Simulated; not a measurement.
# Calculations on BH₂Cl₃

**1. Relaxation**

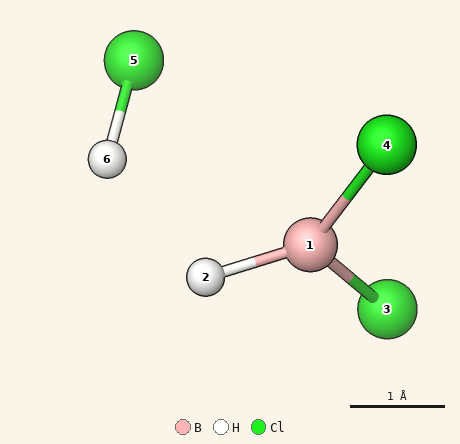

Starting structure of BH2Cl3. The picture is a ball-and-stick view, seen from a free direction.

The run was meant to prepare an end point of a later path (reaction) calculation, from a guessed geometry; whether the relaxed structure still is that end point isn't judged here.

The calculation used RKS PBE0/def2-SVP.

The input:
```yaml
crystal:
  periodic: [false, false, false]
  atoms:
    - { symbol: B, position_ang: [0.001548, 0.241241, -0.076788] }
    - { symbol: H, position_ang: [0.00916, 0.357759, 1.11405] }
    - { symbol: Cl, position_ang: [1.508261, 0.269232, -0.940503] }
    - { symbol: Cl, position_ang: [-1.520274, 0.192194, -0.913681] }
    - { symbol: Cl, position_ang: [0.080783, -2.582032, 1.111299] }
    - { symbol: H, position_ang: [0.049422, -1.402094, 1.725323] }
basis:
  gaussian: { orbitals: def2-SVP }
hamiltonian:
  xc: pbe0
relax:
  f_tol: 0.03
  max_steps: 50
```

Command:
```bash
dft run input.yaml --threads 1 --pin off --max-ram 2048MiB --backend cpu --events-out ev --progress --plain --runs-dir out
```

### What does the optimiser find from here?

Over 9 accepted moves (12 points after the start) the energy falls by 0.090 eV. Largest force component: 1.1 eV/Å at the start, 0.0059 eV/Å at the end. The line search rejected the trial steps at points 2, 7, 10 of the run, counted from 0. The forces were under the threshold at step 6 (counted from 0), but the run went on from there. The atom that moves furthest after the best rigid fit is H6 (0.77 Å). Largest moves by element: H 0.77 Å, B 0.23 Å, Cl 0.17 Å. Near-neighbour distances that change, for instance: Cl5–H6 1.331 → 1.286 Å.

Step by step:

```
step  E − E(0), eV  largest force component, eV/Å      note
   0        0.0000                         1.1474          
   1       -0.0411                         0.5548          
   2       -0.0149                         0.8146  rejected
   3       -0.0566                         0.4501          
   4       -0.0748                         0.2170          
   5       -0.0818                         0.1676          
   6       -0.0873                         0.0285          
   7       -0.0797                         0.6165  rejected
   8       -0.0884                         0.1324          
   9       -0.0896                         0.1343          
  10       -0.0888                         0.1146  rejected
  11       -0.0898                         0.0532          
  12       -0.0901                         0.0059
```

The structure at the end:

```xyz
6

B    -0.0032    0.4291   -0.2080
H     0.0030    0.6392    0.9735
Cl    1.5022    0.3609   -1.0781
Cl   -1.5199    0.2845   -1.0487
Cl    0.0858   -2.6615    1.1466
H     0.0610   -1.9759    2.2344
```

The end point in the same view:

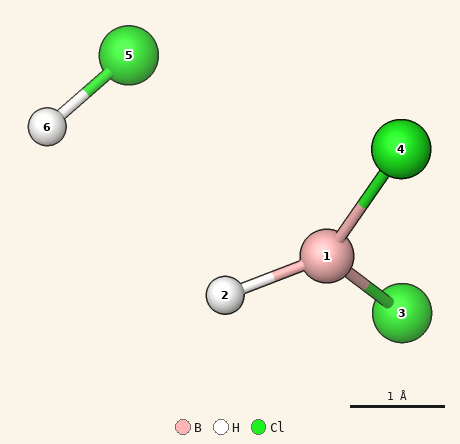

**2. Relaxation**

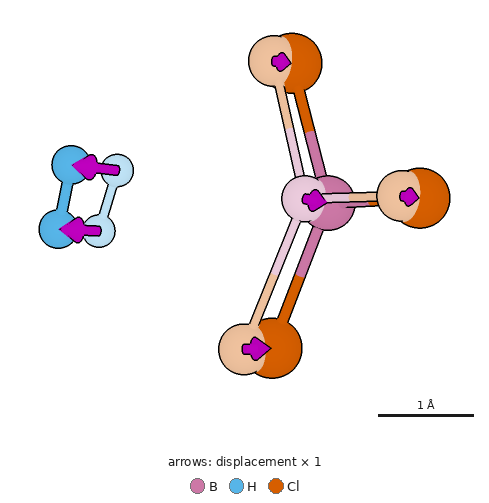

This is a relaxation of BH2Cl3. The starting structure is drawn faded, the final one solid; purple arrows show the displacements, at their true length. The two geometries are superimposed by the best rigid fit.

A ball-and-stick model, seen at a tilt.

The run was meant to prepare an end point of a later path (reaction) calculation, from a guessed geometry; whether the relaxed structure still is that end point isn't judged here.

All numbers below come from RKS PBE0/def2-SVP. (no spin polarisation; force threshold 0.03 eV/Å; at most 50 steps)

Atoms of which element are displaced furthest, and by how much?

Hydrogen: up to 0.58 Å, against 0.34 Å for chlorine.

What happened in the run?

The largest move after the best rigid fit is that of an H atom, 0.58 Å. Largest moves by element: H 0.58 Å, Cl 0.34 Å, B 0.30 Å. Near-neighbour distances that change, for instance: B–Cl 1.813 → 1.743 Å, H–H 0.717 → 0.761 Å, B–Cl 1.734 → 1.741 Å. The energy falls by 21.9 kJ/mol in 5 accepted moves (6 points after the start). Largest force component: 1.8 eV/Å at the start, 0.025 eV/Å at the end. The line search rejected the trial step at point 2 of the run, counted from 0.

Limits of the set-up: the start holds two separate molecules, 2.4 Å apart at their closest, whose relative position is a soft coordinate and is computed without a dispersion correction.

**3. Path**

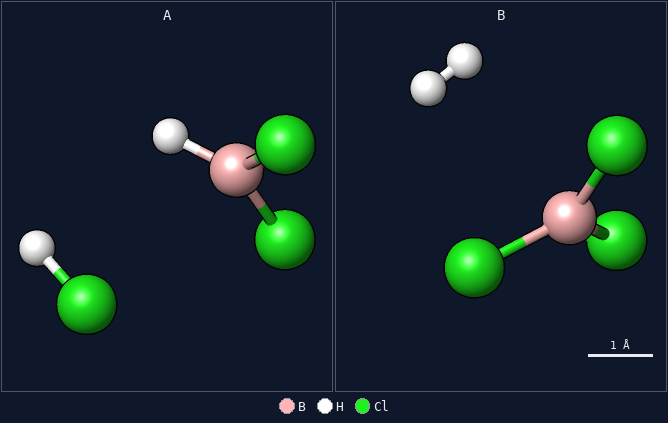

The two relaxed end points of a path for BH₂Cl₃, made up at the start of BHCl2 and HCl. Style: ball-and-stick. Shown from a free direction.

All numbers below come from an electronic-structure code, RKS PBE0/def2-SVP.

Run with 7 movable images; climbing image; force threshold 0.05 eV/Å; iteration limit 60.

Start:
```xyz
6

B    -0.0033    0.4320   -0.2032
H     0.0030    0.6358    0.9794
Cl    1.5019    0.3684   -1.0739
Cl   -1.5202    0.2917   -1.0443
Cl    0.0861   -2.6657    1.1352
H     0.0614   -1.9859    2.2266
```

End:
```xyz
6

B     0.0208   -0.6764   -0.7208
H     0.0072    0.2719    2.4173
Cl    1.5061    0.1963   -0.9712
Cl   -1.5089    0.1233   -0.9458
Cl    0.0656   -2.3540   -0.2495
H     0.0381   -0.4848    2.4897
```

### Predict the minimum-energy path and its barrier.

The highest point, image 4, lies 0.83 eV above the start and 1.42 eV above the end; the end is at −0.59 eV relative to the start. Breaking: B1–H2 (1.20 → 1.30 at the top → 3.28 Å), Cl5–H6 (1.29 → 1.53 at the top → 3.32 Å). Forming: B1–Cl5 (3.38 → 2.10 at the top → 1.74 Å), H2–H6 (2.90 → 1.08 at the top → 0.76 Å). The band is converged. At the top, the vibrational analysis gives one imaginary mode (803i cm⁻¹), as a transition state must have.

Energies of the converged images:

```
image  path (Å)  E (eV)
    0      0.00   0.000
    1      0.50   0.015
    2      0.99   0.075
    3      1.49   0.355
    4      1.98   0.831
    5      2.56   0.146
    6      3.13  -0.372
    7      3.71  -0.555
    8      4.29  -0.587
```

The geometry at the top of the path:

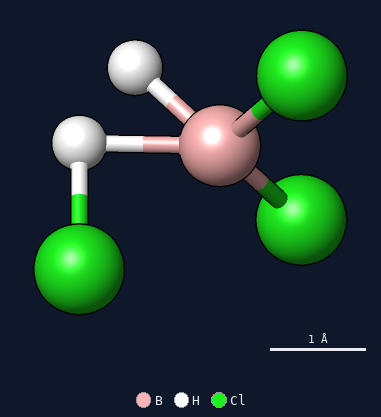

Limits of the set-up: the start holds two separate molecules, 2.9 Å apart at their closest, whose relative position is a soft coordinate and is computed without a dispersion correction.

The run took 8.6 min on 1 thread of Arm Neoverse V2, with other jobs on the host, peak memory 0.15 GiB.
